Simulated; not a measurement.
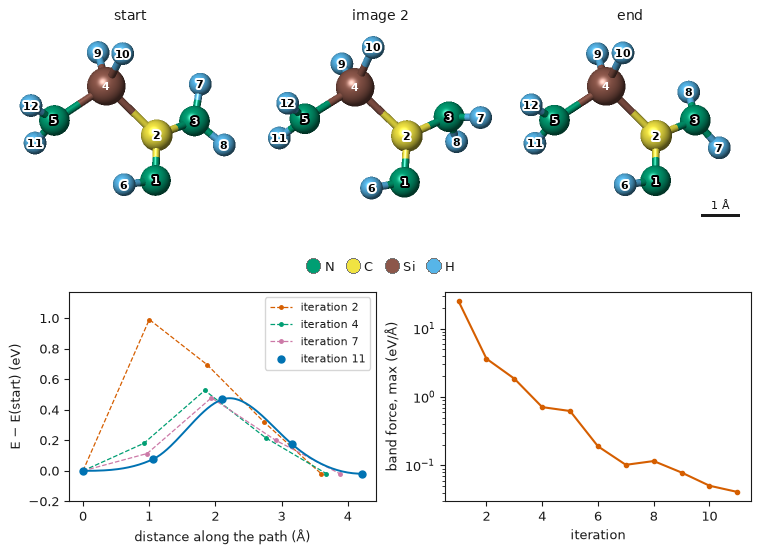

A search for the minimum-energy path of CH7N3Si by the nudged elastic band. Images are numbered from 0 (start) to 4 (end). The plot follows the band through its iterations. Style: ball-and-stick. Shown at a tilt.

All numbers below come from an electronic-structure code, RKS B3LYP-D4/def2-SVP. Set-up: 3 movable images; no climbing image; force threshold 0.05 eV/Å; iteration limit 60; starting path through a guess of the saddle point.

### Judge this run.

The run is converged, with reservations. The band converged in 11 iterations. The largest component of the band force went from 25 to 0.041 eV/Å. No image climbed, so unless symmetry puts the highest image on the saddle point, the true maximum along this path can be higher. So few images resolve the path coarsely. The first iteration put the highest image at 6.19 eV. The energy climbs by 0.47 eV to image 2 and then falls by 0.49 eV, so the end point sits at −0.02 eV.

Cost: the B3LYP-D4/def2-SVP path search behind this (12 atoms in its input) took 2.7 min of wall time on 2 threads of Arm Neoverse N1, with a peak memory of 0.24 GiB. The host was shared, so the time is rough. The program was a development build.
